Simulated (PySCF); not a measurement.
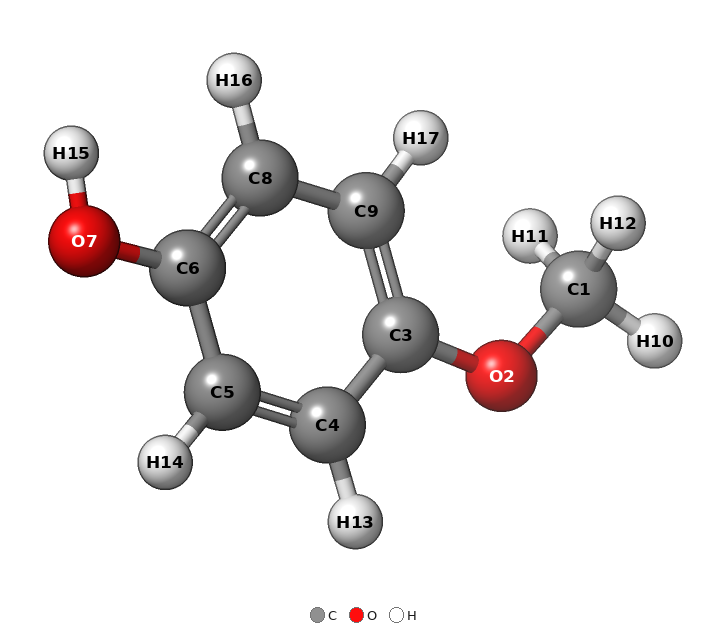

Atoms carry their numbers in the input. Computed geometry: PBE0-D3(BJ)/def2-SVP optimisation. No frequency run is at hand to confirm it as a minimum.

**What is the geometry at C1?**

C1 has 4 neighbours (O2 at 1.40, H10 at 1.10, H11 at 1.11, H12 at 1.11 Å); the arrangement is tetrahedral.

**What is the geometry at C4?**

C4 has 3 neighbours (C3 at 1.40, C5 at 1.39, H13 at 1.09 Å); the arrangement is trigonal planar.

**What is the geometry at C6?**

C6 has 3 neighbours (C5 at 1.40, O7 at 1.35, C8 at 1.39 Å); the arrangement is trigonal planar.

**How are the neighbours of atom 5 arranged?**

C5 has 3 neighbours (C4 at 1.39, C6 at 1.40, H14 at 1.09 Å); the arrangement is trigonal planar.

**What is the dihedral angle C6–C8–C9–C3?**

0° in size, that is syn (eclipsed).

The PBE0-D3(BJ)/def2-SVP geometry optimisation behind this (17 atoms in its input) took 2.3 min of wall time on one thread (processor not recorded).
